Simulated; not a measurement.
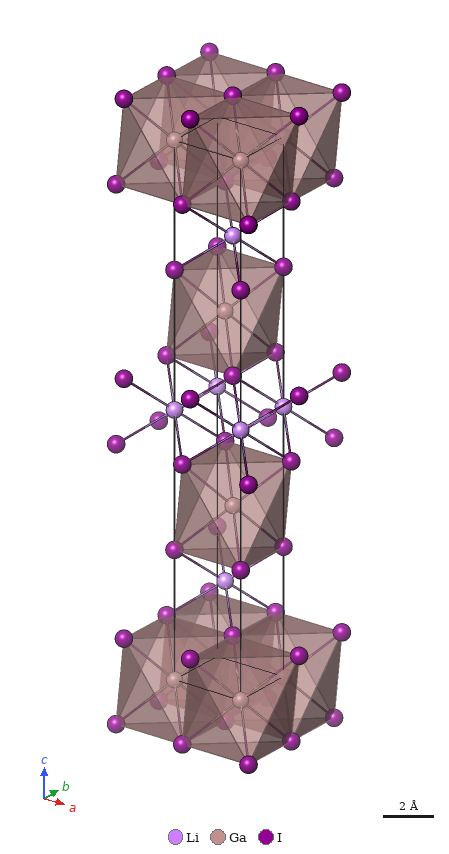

Drawn in the polyhedral manner and seen slightly off an axis. The wireframe shows the conventional unit cell. Some atoms of the next cells are drawn as well.

LiGaI2, α-NaFeO₂ type, space group R-3m (No. 166), a = 4.449 Å, b = 4.449 Å, c = 22.487 Å, α = 90.00°, β = 90.00°, γ = 120.00°. Provenance: a structure type filled with these elements by a generator (whether the compound takes this form wasn't checked). Earlier steps of the study may have refined or changed the cell and positions. An electronic-structure calculation with the program was run on it.

This one geometry was computed with an electronic-structure code (DFT, plane waves, PAW) at three levels of theory: r2SCAN, PBE and LDA.

Which level gives the highest pressure at this volume, and what does that say about its equilibrium volume?

Highest: r2SCAN (-0.2 GPa) and PBE (0.0 GPa), which points to the largest equilibrium volume. Lowest, with the smallest volume: LDA (-2.4 GPa). Levels within 0.5 GPa of each other can't be told apart.

How does the band gap change with the level of theory?

LDA: a gap of 1.95 eV, indirect; PBE: a gap of 2.07 eV, indirect; r2SCAN: a gap of 2.37 eV, indirect.

Collect the results in a table.

| level | cutoff (eV) | k-mesh of the run's cell | gap (eV) | pressure (GPa) |
| --- | --- | --- | --- | --- |
| r2SCAN | 500 | 6×6×6 | 2.37 | -0.2 |
| PBE | 420 | 6×6×6 | 2.07 | 0.0 |
| LDA | 420 | 6×6×6 | 1.95 | -2.4 |

Gaps are taken on the k-mesh, the band path or extra points of each run.

Wall times with 4 atoms in the input: PBE single point, 44 s; LDA single point, 49 s; r2SCAN single point, 77 s. They ran on one thread of Intel Xeon 6975P-C (Granite Rapids). Launch command: `dft run input.yaml --threads 1 --pin off --max-ram 2560MiB --backend cpu --events-out ev --progress --plain --runs-dir out`. The times give a sense of scale, and aren't a controlled comparison. The hosts were shared with other jobs. The program was a development build.
